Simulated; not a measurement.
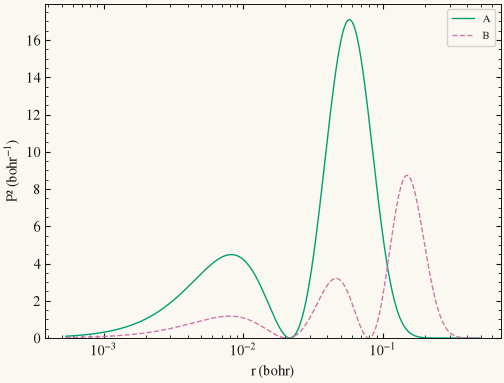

System: the plutonium ion Pu⁷⁸⁺, configuration [Ne] 3s2 3p4. Level of theory: non-relativistic Kohn-Sham, LDA (Slater exchange, Perdew-Wang correlation), spin-unpolarised, spherical densities, point nucleus. Computed with the in-house radial solver.

The plot shows the radial probability densities P² of 3s and 2s.

**Which curve belongs to which orbital?**

A is 2s; B is 3s. 2s: outer maximum at 0.0575 bohr, ⟨r⟩ = 0.0665 bohr, 1 node, eigenvalue −25.00 keV; 3s: outer maximum at 0.149 bohr, ⟨r⟩ = 0.155 bohr, 2 nodes, eigenvalue −10.39 keV.

Timing: the run behind this took 0.05 s (wall time) on one thread (processor not recorded).
